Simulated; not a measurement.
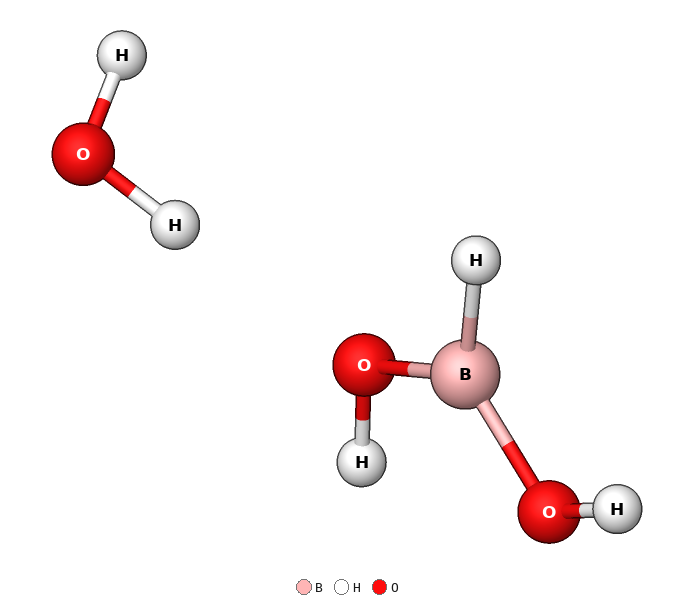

Sticks follow a distance rule. Harmonic vibrations computed with RKS PBE0-D4/def2-TZVP at a stationary point of the same level.

Is this a minimum or a saddle point?

Answer. A minimum: no imaginary frequency, and the lowest mode lies at 25 cm⁻¹.

How many vibrational modes are there, and where do they lie?

Answer. 21 modes: 25, 41, 103, 148, 261, 458, 529, 548, 637, 927, 964, 1030, 1113, 1249, 1460, 1645, 2640, 3770, 3848, 3914, 3929 cm⁻¹.

The PBE0-D4/def2-TZVP vibrational analysis behind this (9 atoms in its input) took 52 s on 4 threads of Intel Xeon Platinum 8259CL. The host was shared with other jobs. The program was a development build.
